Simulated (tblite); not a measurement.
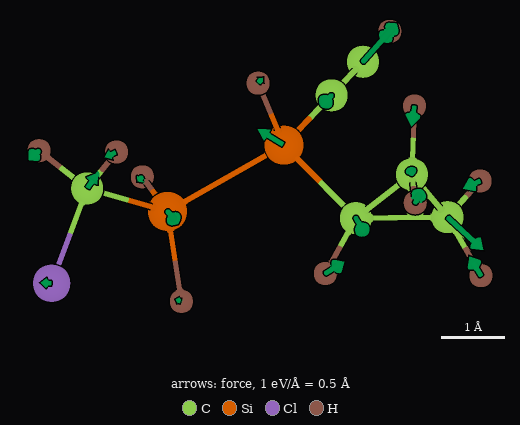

Starting geometry of C₆H₁₁ClSi₂ with the computed forces as green arrows. Style: ball-and-stick. Shown from a free direction.

The calculation used GFN2-xTB geometry optimisation, gas phase in tblite. 

### What follows when this structure is relaxed?

It isn't relaxed: the largest force vector, on a C atom, is 2.77 eV/Å. The final displacements have little in common with the starting forces (cosine between the two patterns 0.11). After 231 geometry steps the energy has fallen by 16.3 kcal/mol. An H atom moves most after the best rigid fit: 1.65 Å. By element the largest moves are H 1.65 Å, Cl 1.29 Å, C 0.67 Å, Si 0.40 Å. Among the contacts that change: C–Si 1.827 → 1.890 Å, Si–Si 2.262 → 2.323 Å, C–C 1.539 → 1.503 Å, C–H 1.117 → 1.080 Å. Bond angles that change, for instance: Si–C–C 111.6° → 120.7°, Cl–C–H 114.7° → 106.5°, Si–Si–H 107.1° → 115.3°. Among other motions, torsion angles change about C–Si by about 70°.

The GFN2-xTB geometry optimisation behind this (20 atoms in its input) needed 4.4 s (wall time) on one thread of Arm Neoverse N1, with a peak memory of 0.18 GiB. The host was shared with other jobs.
